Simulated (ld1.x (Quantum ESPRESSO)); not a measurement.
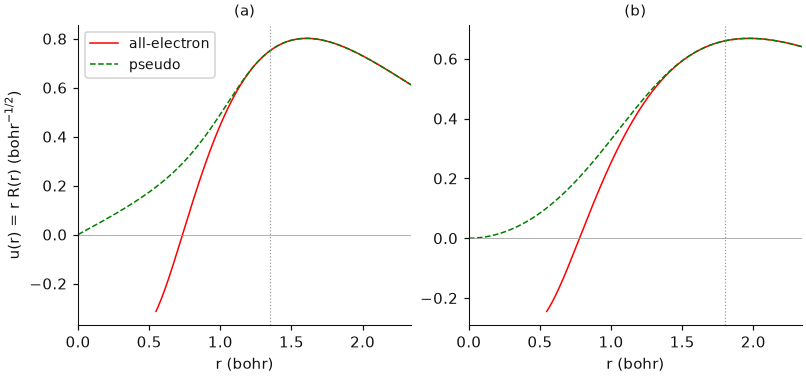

Pseudo-waves (dashed) against the all-electron radial functions (solid). Dotted lines mark the matching radii. The all-electron curves start outside the innermost oscillations, which aren't drawn.

ld1.x (Quantum ESPRESSO) 7.5, LDA (PZ), scalar-relativistic. The levels are (a) -14.70 eV, (b) -5.35 eV.

### Which element and which shells are these?

Arsenic (As), core [Ar] 3d10, valence 4s2 4p3 (neutral): (a) 4s, (b) 4p.

### Are the pseudo-waves norm-conserving?

Yes. The TM scheme keeps the all-electron norm inside the radius.

The potential isn't sound: its ghost test gives ghost state below the valence levels: s at -55.7 eV.

Cost: the calculation behind this needed 1.1 s on one thread (processor not recorded).
